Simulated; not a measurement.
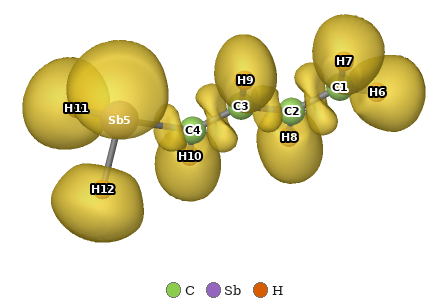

Figure 1: C4H7Sb (SMILES C=CC=[CH][SbH2]). Isosurface of the ELF at 0.8 (yellow), seen at an oblique angle. Core shells and regions of very low density are left out.

Core potentials replace the inner electrons of Sb.

All numbers below come from RKS BLYP-D4/def2-SVP.

Input

```
crystal:
  periodic: [false, false, false]
  atoms:
    - { symbol: C, position_ang: [-0.6959, 1.8477, 1.5466] }
    - { symbol: C, position_ang: [-0.9249, 0.7801, 0.8229] }
    - { symbol: C, position_ang: [0.087, 0.2946, -0.1071] }
    - { symbol: C, position_ang: [0.016, -0.8067, -0.8071] }
    - { symbol: Sb, position_ang: [1.4727, -1.5166, -2.146] }
    - { symbol: H, position_ang: [-1.5229, 2.2518, 2.2025] }
    - { symbol: H, position_ang: [0.1973, 2.4697, 1.4634] }
    - { symbol: H, position_ang: [-1.8125, 0.2529, 0.9207] }
    - { symbol: H, position_ang: [1.0525, 0.8587, -0.1528] }
    - { symbol: H, position_ang: [-0.9716, -1.3893, -0.7019] }
    - { symbol: H, position_ang: [2.4619, -2.0213, -0.7531] }
    - { symbol: H, position_ang: [0.7173, -3.0767, -2.2542] }
basis:
  gaussian: { orbitals: def2-SVP }
hamiltonian:
  xc: blyp
  dispersion: d4
relax:
  f_tol: 0.015
  max_steps: 40
output:
  orbitals: {}
```

Launched as:

```sh
dft run input.yaml --threads 2 --pin off --max-ram 3072MiB --backend cpu --events-out ev --progress --plain --runs-dir out
```

The fields are those of the run's last geometry, not of the input's.

### Describe the localisation domains.

At this value the surface marks out three regions between bonded C–C atoms (shared pairs), seven regions around hydrogen nuclei, one lobe of the valence shell of C pointing towards Sb (polar bonds) and one lobe on Sb, pointing away from the bonds (lone pairs).

Values along some short contacts:
C–C (1.35 Å): the ELF peaks at about 0.95 between the atoms; a covalent bond. C–Sb (2.18 Å): the ELF peaks at about 0.90 in the valence shell of C, 0.7 Å from its nucleus, and drops to about 0.20 between the two atoms.

Time and hardware: the BLYP-D4/def2-SVP relaxation behind this (12 atoms in its input) needed 48 s of wall time on 2 threads of Arm Neoverse V2, with a peak memory of 0.15 GiB. The host was shared, so the time is rough. The program was a development build.
